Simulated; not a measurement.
Molecular dynamics, with input and output: C2H7NOSi (part 1 of 4)

C2H7NOSi, computed with RKS revPBE-D4/STO-3G.

It belongs to a series of runs on one base structure; here: dynamics from the start. Figures and captions count atoms from 1; the log counts them from 0 in places.

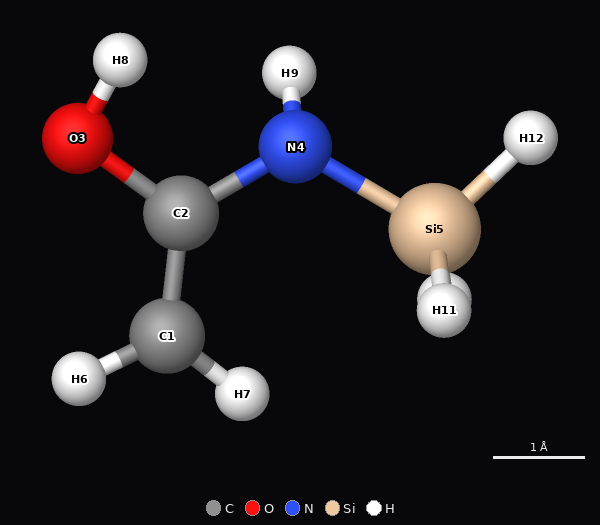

Figure 1. The input geometry (ball-and-stick view, seen on its broad side; atoms are numbered from 1 in the order of the input).

## Summary

| quantity | value |
| --- | --- |
| outcome | finished |
| mean temperature over the second half | 189 K |
| trajectory | 400 steps, 100 fs |
| ensemble | nve |
| temperature in the input | 400.0 K |
| time step | 0.25 fs |
| potential energy (last step) | −13434.1602 eV |
| mean-field energy (last step) | −13433.3579 eV |
| largest force (length of the vector) (last step) | 2.641 eV/Å |
| hardware | 1 thread of Arm Neoverse V1, 24 GiB of memory available, shared host |
| wall time | 11 min |
| peak memory | 0.083 GiB |

So short a trajectory is not equilibrated.

## Input file
```yaml
crystal:
  periodic: [false, false, false]
  atoms:
    - { symbol: C, position_ang: [-1.478873, 0.707234, 0.403876] }
    - { symbol: C, position_ang: [-0.62454, -0.280157, 0.799105] }
    - { symbol: O, position_ang: [-0.993122, -1.159059, 1.870177] }
    - { symbol: "N", position_ang: [0.647849, -0.622979, 0.17972] }
    - { symbol: Si, position_ang: [1.162496, 0.255962, -1.291531] }
    - { symbol: H, position_ang: [-2.486701, 0.776492, 0.832215] }
    - { symbol: H, position_ang: [-1.179883, 1.467684, -0.327619] }
    - { symbol: H, position_ang: [-0.316476, -1.935433, 1.72148] }
    - { symbol: H, position_ang: [1.404716, -0.667908, 0.919484] }
    - { symbol: H, position_ang: [1.319484, 1.696659, -1.087864] }
    - { symbol: H, position_ang: [0.168152, 0.017406, -2.326979] }
    - { symbol: H, position_ang: [2.453697, -0.311202, -1.658164] }
basis:
  gaussian: { orbitals: STO-3G }
hamiltonian:
  xc: revpbe
  dispersion: d4
md:
  timestep: 0.25
  n_steps: 400
  ensemble: nve
  temperature: 400.0
  initial_velocities: maxwell_boltzmann
  seed: 400005
  masses: [{ species: H, mass: 2.014 }]
scf:
  lower_state_search: "off"
```

Launched with:
```bash
dft run input.yaml --threads 1 --pin off --max-ram 2048MiB --backend cpu --events-out ev --progress --plain --runs-dir out
```

## What the program printed
```
Engine: dft, aarch64-unknown-linux-gnu
Functional definition: revPBE
  parameter kappa = 1.245
  parameter beta = 0.06672455060314922
  exchange = pbe_x(kappa = kappa, mu = beta*pi^2/3)
  correlation = pbe_c(beta = beta)
these checks for a lower state are left out or cut short: stability, starts, cluster_reference, orbital_swaps, neighbouring_geometries, increment
526 factors; integrals over basis functions are off by at most 1.3e-5 eV
mean field evaluation 1: about -13431.3031 eV, gradient 2.9e1 eV
mean field evaluation 2: about -13427.3891 eV, gradient 4.5e1 eV
mean field evaluation 4: about -13433.8099 eV, gradient 3.0e0 eV
mean field evaluation 8: about -13433.7134 eV, gradient 4.1e-2 eV
mean field evaluation 16: about -13433.7134 eV, gradient 3.2e-6 eV
mean field -13433.71336286 eV, -493.6798603870 hartree, gradient 3.2e-6 eV, S^2 0.000000; 0 other end points of the search recorded, 0 dependent functions left out
the calculation of the forces begins
reference -13433.71339247 eV, -493.6798614751 hartree; 24, 24 occupied and 12, 12 virtual orbitals, 526 factors
md step     0: t =     0.00 fs  T =   400.0 K  F+E_penalty+E_count = -13434.51446037 eV  E_kin = 0.517040 eV  conserved = -13433.99742038 eV  (14 SCF iters)
these checks for a lower state are left out or cut short: stability, starts, cluster_reference, orbital_swaps, neighbouring_geometries, increment
526 factors; integrals over basis functions are off by at most 1.4e-5 eV
mean field -13433.71194358 eV, -493.6798082296 hartree, gradient 2.4e-6 eV, S^2 0.000000; 0 other end points of the search recorded, 0 dependent functions left out
the calculation of the forces begins
reference -13433.71197320 eV, -493.6798093179 hartree; 24, 24 occupied and 12, 12 virtual orbitals, 526 factors
md step     1: t =     0.25 fs  T =   398.6 K  F+E_penalty+E_count = -13434.51264526 eV  E_kin = 0.515231 eV  conserved = -13433.99741420 eV  (14 SCF iters)
[... from here on the SCF iterations and repeated set-up lines of each step are left out, up to the last step ...]
md step     2: t =     0.50 fs  T =   394.4 K  F+E_penalty+E_count = -13434.50715514 eV  E_kin = 0.509756 eV  conserved = -13433.99739940 eV  (14 SCF iters)
md step     3: t =     0.75 fs  T =   387.5 K  F+E_penalty+E_count = -13434.49821851 eV  E_kin = 0.500841 eV  conserved = -13433.99737703 eV  (14 SCF iters)
md step     4: t =     1.00 fs  T =   378.2 K  F+E_penalty+E_count = -13434.48618324 eV  E_kin = 0.488834 eV  conserved = -13433.99734877 eV  (14 SCF iters)
md step     5: t =     1.25 fs  T =   366.8 K  F+E_penalty+E_count = -13434.47149482 eV  E_kin = 0.474179 eV  conserved = -13433.99731585 eV  (13 SCF iters)
md step     6: t =     1.50 fs  T =   353.9 K  F+E_penalty+E_count = -13434.45467279 eV  E_kin = 0.457393 eV  conserved = -13433.99727944 eV  (13 SCF iters)
md step     7: t =     1.75 fs  T =   339.7 K  F+E_penalty+E_count = -13434.43628683 eV  E_kin = 0.439044 eV  conserved = -13433.99724250 eV  (13 SCF iters)
md step     8: t =     2.00 fs  T =   324.7 K  F+E_penalty+E_count = -13434.41692614 eV  E_kin = 0.419720 eV  conserved = -13433.99720566 eV  (13 SCF iters)
md step     9: t =     2.25 fs  T =   309.5 K  F+E_penalty+E_count = -13434.39717719 eV  E_kin = 0.400007 eV  conserved = -13433.99717067 eV  (13 SCF iters)
md step    10: t =     2.50 fs  T =   294.3 K  F+E_penalty+E_count = -13434.37759787 eV  E_kin = 0.380459 eV  conserved = -13433.99713863 eV  (13 SCF iters)
md step    11: t =     2.75 fs  T =   279.7 K  F+E_penalty+E_count = -13434.35869680 eV  E_kin = 0.361586 eV  conserved = -13433.99711069 eV  (13 SCF iters)
md step    12: t =     3.00 fs  T =   266.0 K  F+E_penalty+E_count = -13434.34091565 eV  E_kin = 0.343827 eV  conserved = -13433.99708819 eV  (13 SCF iters)
md step    13: t =     3.25 fs  T =   253.4 K  F+E_penalty+E_count = -13434.32461420 eV  E_kin = 0.327543 eV  conserved = -13433.99707136 eV  (13 SCF iters)
md step    14: t =     3.50 fs  T =   242.1 K  F+E_penalty+E_count = -13434.31006240 eV  E_kin = 0.313002 eV  conserved = -13433.99706044 eV  (13 SCF iters)
md step    15: t =     3.75 fs  T =   232.4 K  F+E_penalty+E_count = -13434.29743555 eV  E_kin = 0.300380 eV  conserved = -13433.99705543 eV  (13 SCF iters)
md step    16: t =     4.00 fs  T =   224.2 K  F+E_penalty+E_count = -13434.28681474 eV  E_kin = 0.289758 eV  conserved = -13433.99705651 eV  (13 SCF iters)
md step    17: t =     4.25 fs  T =   217.5 K  F+E_penalty+E_count = -13434.27818920 eV  E_kin = 0.281127 eV  conserved = -13433.99706230 eV  (13 SCF iters)
md step    18: t =     4.50 fs  T =   212.3 K  F+E_penalty+E_count = -13434.27146660 eV  E_kin = 0.274394 eV  conserved = -13433.99707259 eV  (13 SCF iters)
md step    19: t =     4.75 fs  T =   208.4 K  F+E_penalty+E_count = -13434.26648174 eV  E_kin = 0.269395 eV  conserved = -13433.99708661 eV  (13 SCF iters)
md step    20: t =     5.00 fs  T =   205.7 K  F+E_penalty+E_count = -13434.26300954 eV  E_kin = 0.265906 eV  conserved = -13433.99710343 eV  (13 SCF iters)
md step    21: t =     5.25 fs  T =   204.0 K  F+E_penalty+E_count = -13434.26077952 eV  E_kin = 0.263657 eV  conserved = -13433.99712248 eV  (13 SCF iters)
md step    22: t =     5.50 fs  T =   203.0 K  F+E_penalty+E_count = -13434.25948927 eV  E_kin = 0.262347 eV  conserved = -13433.99714230 eV  (14 SCF iters)
md step    23: t =     5.75 fs  T =   202.4 K  F+E_penalty+E_count = -13434.25882124 eV  E_kin = 0.261659 eV  conserved = -13433.99716223 eV  (14 SCF iters)
md step    24: t =     6.00 fs  T =   202.1 K  F+E_penalty+E_count = -13434.25845657 eV  E_kin = 0.261275 eV  conserved = -13433.99718138 eV  (13 SCF iters)
md step    25: t =     6.25 fs  T =   201.8 K  F+E_penalty+E_count = -13434.25808980 eV  E_kin = 0.260891 eV  conserved = -13433.99719892 eV  (13 SCF iters)
md step    26: t =     6.50 fs  T =   201.3 K  F+E_penalty+E_count = -13434.25744219 eV  E_kin = 0.260228 eV  conserved = -13433.99721371 eV  (13 SCF iters)
md step    27: t =     6.75 fs  T =   200.4 K  F+E_penalty+E_count = -13434.25627566 eV  E_kin = 0.259050 eV  conserved = -13433.99722575 eV  (13 SCF iters)
md step    28: t =     7.00 fs  T =   199.0 K  F+E_penalty+E_count = -13434.25440198 eV  E_kin = 0.257168 eV  conserved = -13433.99723411 eV  (13 SCF iters)
md step    29: t =     7.25 fs  T =   196.9 K  F+E_penalty+E_count = -13434.25169382 eV  E_kin = 0.254455 eV  conserved = -13433.99723865 eV  (14 SCF iters)
md step    30: t =     7.50 fs  T =   194.1 K  F+E_penalty+E_count = -13434.24809009 eV  E_kin = 0.250852 eV  conserved = -13433.99723844 eV  (14 SCF iters)
md step    31: t =     7.75 fs  T =   190.6 K  F+E_penalty+E_count = -13434.24360201 eV  E_kin = 0.246368 eV  conserved = -13433.99723374 eV  (14 SCF iters)
md step    32: t =     8.00 fs  T =   186.5 K  F+E_penalty+E_count = -13434.23831208 eV  E_kin = 0.241087 eV  conserved = -13433.99722463 eV  (14 SCF iters)
md step    33: t =     8.25 fs  T =   181.9 K  F+E_penalty+E_count = -13434.23237126 eV  E_kin = 0.235159 eV  conserved = -13433.99721187 eV  (14 SCF iters)
md step    34: t =     8.50 fs  T =   177.0 K  F+E_penalty+E_count = -13434.22598977 eV  E_kin = 0.228794 eV  conserved = -13433.99719614 eV  (14 SCF iters)
md step    35: t =     8.75 fs  T =   171.9 K  F+E_penalty+E_count = -13434.21942455 eV  E_kin = 0.222246 eV  conserved = -13433.99717849 eV  (14 SCF iters)
md step    36: t =     9.00 fs  T =   167.0 K  F+E_penalty+E_count = -13434.21296169 eV  E_kin = 0.215801 eV  conserved = -13433.99716022 eV  (14 SCF iters)
md step    37: t =     9.25 fs  T =   162.3 K  F+E_penalty+E_count = -13434.20689567 eV  E_kin = 0.209753 eV  conserved = -13433.99714295 eV  (14 SCF iters)
md step    38: t =     9.50 fs  T =   158.1 K  F+E_penalty+E_count = -13434.20150572 eV  E_kin = 0.204378 eV  conserved = -13433.99712794 eV  (14 SCF iters)
md step    39: t =     9.75 fs  T =   154.7 K  F+E_penalty+E_count = -13434.19703302 eV  E_kin = 0.199917 eV  conserved = -13433.99711650 eV  (14 SCF iters)
md step    40: t =    10.00 fs  T =   152.1 K  F+E_penalty+E_count = -13434.19365958 eV  E_kin = 0.196550 eV  conserved = -13433.99711004 eV  (15 SCF iters)
md step    41: t =    10.25 fs  T =   150.4 K  F+E_penalty+E_count = -13434.19149020 eV  E_kin = 0.194381 eV  conserved = -13433.99710898 eV  (15 SCF iters)
md step    42: t =    10.50 fs  T =   149.6 K  F+E_penalty+E_count = -13434.19054251 eV  E_kin = 0.193429 eV  conserved = -13433.99711369 eV  (15 SCF iters)
md step    43: t =    10.75 fs  T =   149.8 K  F+E_penalty+E_count = -13434.19074332 eV  E_kin = 0.193619 eV  conserved = -13433.99712392 eV  (15 SCF iters)
md step    44: t =    11.00 fs  T =   150.7 K  F+E_penalty+E_count = -13434.19193373 eV  E_kin = 0.194795 eV  conserved = -13433.99713888 eV  (15 SCF iters)
md step    45: t =    11.25 fs  T =   152.2 K  F+E_penalty+E_count = -13434.19388200 eV  E_kin = 0.196725 eV  conserved = -13433.99715702 eV  (15 SCF iters)
md step    46: t =    11.50 fs  T =   154.1 K  F+E_penalty+E_count = -13434.19630432 eV  E_kin = 0.199127 eV  conserved = -13433.99717689 eV  (15 SCF iters)
md step    47: t =    11.75 fs  T =   156.0 K  F+E_penalty+E_count = -13434.19888932 eV  E_kin = 0.201693 eV  conserved = -13433.99719673 eV  (15 SCF iters)
md step    48: t =    12.00 fs  T =   157.9 K  F+E_penalty+E_count = -13434.20132560 eV  E_kin = 0.204111 eV  conserved = -13433.99721472 eV  (15 SCF iters)
md step    49: t =    12.25 fs  T =   159.4 K  F+E_penalty+E_count = -13434.20333008 eV  E_kin = 0.206100 eV  conserved = -13433.99722997 eV  (15 SCF iters)
md step    50: t =    12.50 fs  T =   160.5 K  F+E_penalty+E_count = -13434.20467034 eV  E_kin = 0.207430 eV  conserved = -13433.99724003 eV  (15 SCF iters)
md step    51: t =    12.75 fs  T =   160.9 K  F+E_penalty+E_count = -13434.20518838 eV  E_kin = 0.207944 eV  conserved = -13433.99724453 eV  (14 SCF iters)
md step    52: t =    13.00 fs  T =   160.6 K  F+E_penalty+E_count = -13434.20481273 eV  E_kin = 0.207570 eV  conserved = -13433.99724313 eV  (15 SCF iters)
md step    53: t =    13.25 fs  T =   159.6 K  F+E_penalty+E_count = -13434.20356563 eV  E_kin = 0.206330 eV  conserved = -13433.99723576 eV  (15 SCF iters)
md step    54: t =    13.50 fs  T =   158.1 K  F+E_penalty+E_count = -13434.20156302 eV  E_kin = 0.204340 eV  conserved = -13433.99722295 eV  (14 SCF iters)
md step    55: t =    13.75 fs  T =   156.1 K  F+E_penalty+E_count = -13434.19900683 eV  E_kin = 0.201801 eV  conserved = -13433.99720559 eV  (14 SCF iters)
md step    56: t =    14.00 fs  T =   153.9 K  F+E_penalty+E_count = -13434.19617132 eV  E_kin = 0.198986 eV  conserved = -13433.99718512 eV  (14 SCF iters)
md step    57: t =    14.25 fs  T =   151.8 K  F+E_penalty+E_count = -13434.19338298 eV  E_kin = 0.196220 eV  conserved = -13433.99716255 eV  (14 SCF iters)
md step    58: t =    14.50 fs  T =   150.0 K  F+E_penalty+E_count = -13434.19099881 eV  E_kin = 0.193859 eV  conserved = -13433.99713970 eV  (13 SCF iters)
md step    59: t =    14.75 fs  T =   148.7 K  F+E_penalty+E_count = -13434.18938015 eV  E_kin = 0.192262 eV  conserved = -13433.99711821 eV  (14 SCF iters)
md step    60: t =    15.00 fs  T =   148.4 K  F+E_penalty+E_count = -13434.18886711 eV  E_kin = 0.191768 eV  conserved = -13433.99709958 eV  (13 SCF iters)
md step    61: t =    15.25 fs  T =   149.1 K  F+E_penalty+E_count = -13434.18975415 eV  E_kin = 0.192669 eV  conserved = -13433.99708522 eV  (14 SCF iters)
md step    62: t =    15.50 fs  T =   151.0 K  F+E_penalty+E_count = -13434.19226842 eV  E_kin = 0.195192 eV  conserved = -13433.99707618 eV  (14 SCF iters)
md step    63: t =    15.75 fs  T =   154.3 K  F+E_penalty+E_count = -13434.19655287 eV  E_kin = 0.199480 eV  conserved = -13433.99707315 eV  (14 SCF iters)
md step    64: t =    16.00 fs  T =   159.0 K  F+E_penalty+E_count = -13434.20265475 eV  E_kin = 0.205578 eV  conserved = -13433.99707645 eV  (14 SCF iters)
md step    65: t =    16.25 fs  T =   165.1 K  F+E_penalty+E_count = -13434.21052123 eV  E_kin = 0.213435 eV  conserved = -13433.99708661 eV  (13 SCF iters)
md step    66: t =    16.50 fs  T =   172.4 K  F+E_penalty+E_count = -13434.21999834 eV  E_kin = 0.222897 eV  conserved = -13433.99710183 eV  (14 SCF iters)
md step    67: t =    16.75 fs  T =   180.8 K  F+E_penalty+E_count = -13434.23084254 eV  E_kin = 0.233721 eV  conserved = -13433.99712190 eV  (14 SCF iters)
md step    68: t =    17.00 fs  T =   190.0 K  F+E_penalty+E_count = -13434.24273139 eV  E_kin = 0.245586 eV  conserved = -13433.99714572 eV  (14 SCF iters)
md step    69: t =    17.25 fs  T =   199.7 K  F+E_penalty+E_count = -13434.25528171 eV  E_kin = 0.258110 eV  conserved = -13433.99717199 eV  (15 SCF iters)
md step    70: t =    17.50 fs  T =   209.6 K  F+E_penalty+E_count = -13434.26806993 eV  E_kin = 0.270871 eV  conserved = -13433.99719934 eV  (15 SCF iters)
md step    71: t =    17.75 fs  T =   219.3 K  F+E_penalty+E_count = -13434.28065397 eV  E_kin = 0.283427 eV  conserved = -13433.99722648 eV  (15 SCF iters)
md step    72: t =    18.00 fs  T =   228.5 K  F+E_penalty+E_count = -13434.29259476 eV  E_kin = 0.295343 eV  conserved = -13433.99725200 eV  (15 SCF iters)
md step    73: t =    18.25 fs  T =   236.9 K  F+E_penalty+E_count = -13434.30347702 eV  E_kin = 0.306202 eV  conserved = -13433.99727461 eV  (15 SCF iters)
md step    74: t =    18.50 fs  T =   244.2 K  F+E_penalty+E_count = -13434.31292829 eV  E_kin = 0.315634 eV  conserved = -13433.99729379 eV  (15 SCF iters)
md step    75: t =    18.75 fs  T =   250.1 K  F+E_penalty+E_count = -13434.32063344 eV  E_kin = 0.323325 eV  conserved = -13433.99730857 eV  (15 SCF iters)
md step    76: t =    19.00 fs  T =   254.5 K  F+E_penalty+E_count = -13434.32634815 eV  E_kin = 0.329030 eV  conserved = -13433.99731838 eV  (15 SCF iters)
md step    77: t =    19.25 fs  T =   257.3 K  F+E_penalty+E_count = -13434.32990813 eV  E_kin = 0.332585 eV  conserved = -13433.99732285 eV  (14 SCF iters)
md step    78: t =    19.50 fs  T =   258.3 K  F+E_penalty+E_count = -13434.33123537 eV  E_kin = 0.333914 eV  conserved = -13433.99732181 eV  (14 SCF iters)
md step    79: t =    19.75 fs  T =   257.6 K  F+E_penalty+E_count = -13434.33034126 eV  E_kin = 0.333026 eV  conserved = -13433.99731525 eV  (14 SCF iters)
md step    80: t =    20.00 fs  T =   255.3 K  F+E_penalty+E_count = -13434.32732680 eV  E_kin = 0.330023 eV  conserved = -13433.99730336 eV  (14 SCF iters)
md step    81: t =    20.25 fs  T =   251.5 K  F+E_penalty+E_count = -13434.32237989 eV  E_kin = 0.325093 eV  conserved = -13433.99728664 eV  (14 SCF iters)
md step    82: t =    20.50 fs  T =   246.4 K  F+E_penalty+E_count = -13434.31576890 eV  E_kin = 0.318504 eV  conserved = -13433.99726529 eV  (15 SCF iters)
md step    83: t =    20.75 fs  T =   240.3 K  F+E_penalty+E_count = -13434.30783484 eV  E_kin = 0.310595 eV  conserved = -13433.99724026 eV  (15 SCF iters)
md step    84: t =    21.00 fs  T =   233.5 K  F+E_penalty+E_count = -13434.29897822 eV  E_kin = 0.301766 eV  conserved = -13433.99721215 eV  (15 SCF iters)
md step    85: t =    21.25 fs  T =   226.3 K  F+E_penalty+E_count = -13434.28964529 eV  E_kin = 0.292463 eV  conserved = -13433.99718266 eV  (15 SCF iters)
md step    86: t =    21.50 fs  T =   219.1 K  F+E_penalty+E_count = -13434.28030813 eV  E_kin = 0.283155 eV  conserved = -13433.99715279 eV  (15 SCF iters)
md step    87: t =    21.75 fs  T =   212.2 K  F+E_penalty+E_count = -13434.27144532 eV  E_kin = 0.274321 eV  conserved = -13433.99712419 eV  (15 SCF iters)
```
